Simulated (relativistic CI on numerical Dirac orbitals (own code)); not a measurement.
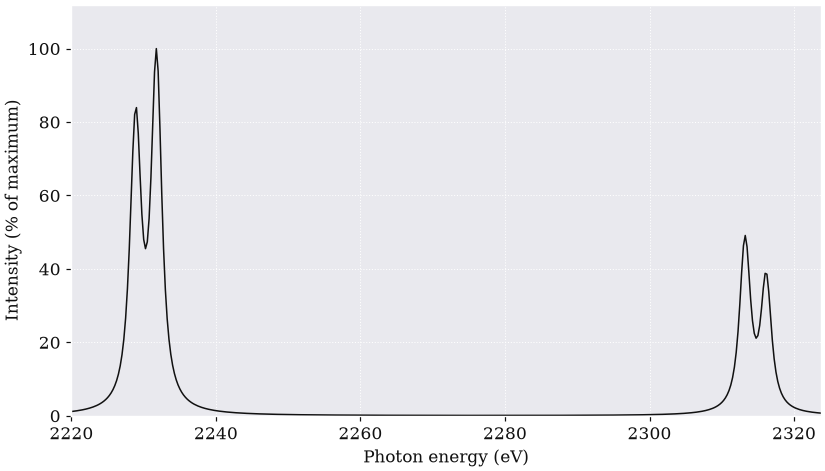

Computed core-level spectrum (absorption) of an ion of charge +4 in a field of D4h symmetry with 10Dq = 22,700, Ds = 430, Dt = −190 cm⁻¹. Multiplet model: relativistic Dirac–Coulomb–Breit theory, one configuration a step, Slater integrals scaled by 0.8, 300 K, Voigt broadening (Lorentzian 1.6 eV, Gaussian 0.5 eV full widths), computed with a radial Dirac CI code.

> Identify the element and the shell or line.

L₂,₃ X-ray absorption of Zr V (Zr⁴⁺), initial configuration [Kr]. The main maxima lie at 2228.9 eV (84), 2231.8 eV (100), 2313.2 eV (49) and 2316.1 eV (39), heights in % of the largest; the centroid is at 2257.5 eV. The lower edge holds 0.68 of the intensity (branching ratio, edges parted at 2272 eV), and the core spin-orbit splitting of the orbitals is 87.6 eV. The ground state has S = 0.00.

Limits of the model: free-ion energies, so absolute edge positions are off by a few eV from solids.
